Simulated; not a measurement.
**Ge: density, localisation and related maps**

Input

```
crystal:
  lattice:
    - [3.8402969286, 0.0, 0.0]
    - [0.0, 3.8402969286, 0.0]
    - [0.0, 0.0, 5.82825]
  atoms:
    - { symbol: Ge, position: [0.0, 0.0, 0.0] }
    - { symbol: Ge, position: [0.5, 0.0, 0.25] }
    - { symbol: Ge, position: [0.5, 0.5, 0.5] }
    - { symbol: Ge, position: [0.0, 0.5, 0.75] }
scf:
  occupations: { method: fixed }
  n_extra_bands: 4
output:
  forces: true
  stress: true
  write_density: true
  write_potential: true
  elf: true
  volumetric_format: npy
kpoints:
  mp_grid: { grid: [8, 8, 6] }
hamiltonian:
  xc: pbesol
relax:
  f_tol: 0.005
  max_steps: 120
  cell: { fix: [a, b, angles] }
```

Launched as:

```sh
dft run input.yaml --threads 4 --pin off --max-ram 11264MiB --backend cpu --events-out ev --progress --plain --runs-dir out
```

Below, planes, directions and counts refer to the conventional cell (a = 3.84 Å, b = 3.84 Å, c = 5.85 Å, α = 90.00°, β = 90.00°, γ = 90.00°).

The fields are those of the relaxed geometry.

Space group I4₁/amd; a generated structure, not necessarily the stable one; computed pressure about 4 GPa in this cell.

Computed with DFT PBEsol, scalar-relativistic, plane waves, PAW.

The density is the valence pseudo-density of a PAW calculation; it isn't the true density close to the nuclei.

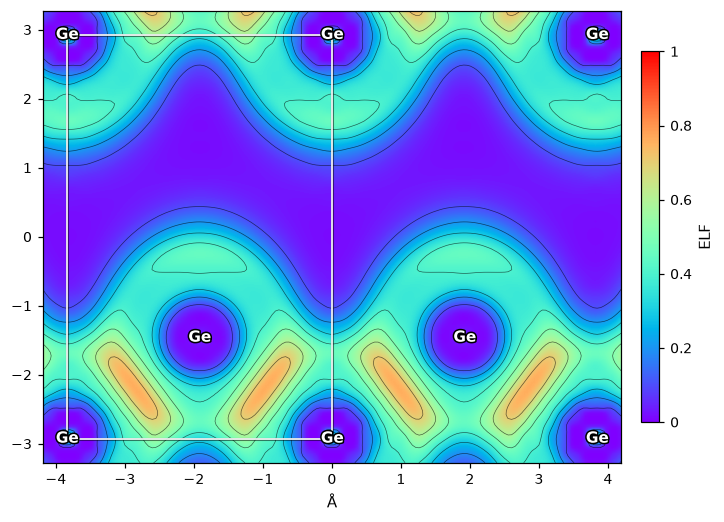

Figure 1. ELF on the (010) plane of the conventional cell.

Q: Read the bonding off the picture.

A:
- Atoms in the plane: Ge.
- Ge–Ge (2.41 Å): the ELF peaks at about 0.75 between the atoms.

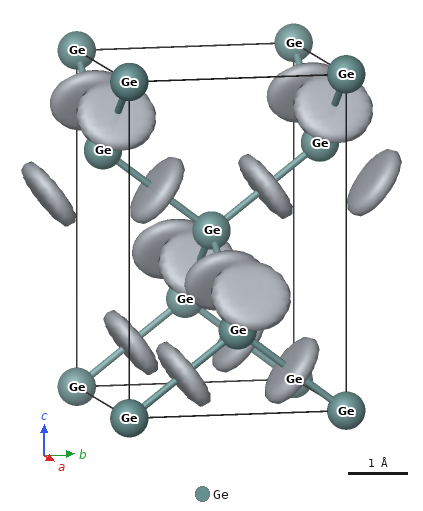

Figure 2. Isosurface of the ELF at 0.65 (grey), seen slightly off an axis. Only the valence region is drawn (cores and ρ < 0.01 e/Å³ removed). Sticks mark near contacts.

Q: What do the ELF domains correspond to?

A: At this value the surface marks out eight regions between bonded Ge–Ge atoms, counted in one cell of 4 atoms. Any copies at cell faces, edges or corners count once.

Q: Does the calculation make it a metal, or give it a gap?

A: It is metallic or semimetallic at this level of theory: no gap opens.

Run time: the PBEsol cell relaxation behind this (4 atoms in its input) took 5.5 s on 4 threads of Arm Neoverse V2, with a peak memory of 0.46 GiB. The host was shared, and the program was a development build.
